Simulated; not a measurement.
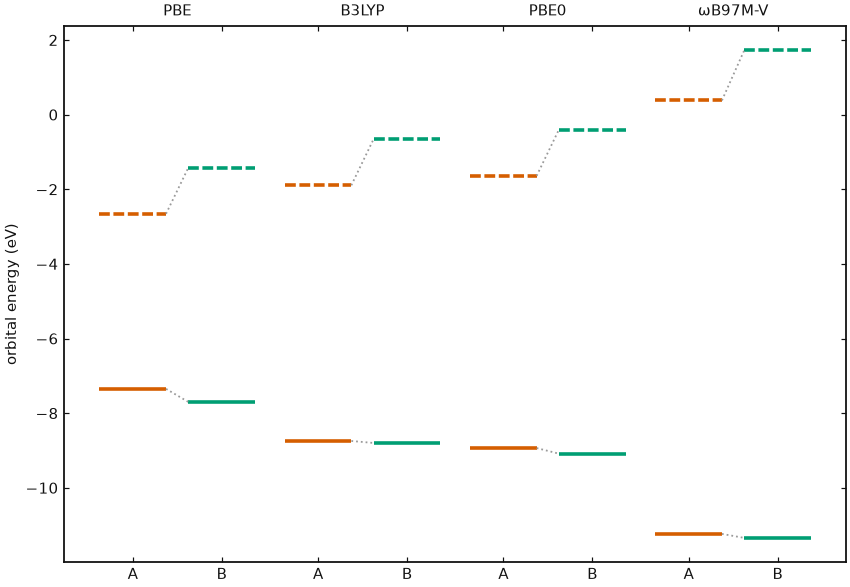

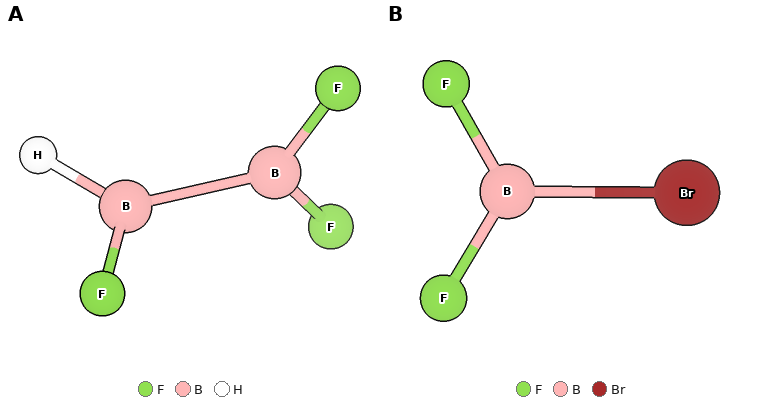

One change: A, B₂HF₃ (SMILES FBB(F)F), becomes B, BBrF₂ (SMILES FB(F)Br). BHF (bound through B) on B is replaced by Br. HOMO (solid) and LUMO (dashed) computed in def2-TZVPP at PBE0-D4/def2-TZVP geometries, both minima by their frequencies, gas phase. Empty levels above zero depend strongly on the basis.

Question: What does the change do to HOMO and LUMO?

Answer: PBE: the HOMO falls by 0.35 eV, the LUMO rises by 1.23 eV, and the separation goes from 4.69 to 6.27 eV. B3LYP: the HOMO falls by 0.05 eV, the LUMO rises by 1.24 eV, and the separation goes from 6.85 to 8.14 eV. PBE0: the HOMO falls by 0.15 eV, the LUMO rises by 1.24 eV, and the separation goes from 7.29 to 8.68 eV. ωB97M-V: the HOMO falls by 0.11 eV, the LUMO rises by 1.34 eV, and the separation goes from 11.62 to 13.06 eV.

Question: Do the functionals agree on the effect?

Answer: They agree on the direction for both levels; the HOMO shift lies between −0.35 and −0.05 eV and the LUMO shift between 1.23 and 1.34 eV, while the separations themselves differ by up to 6.9 eV between functionals.

Note: one conformer of each flexible molecule.
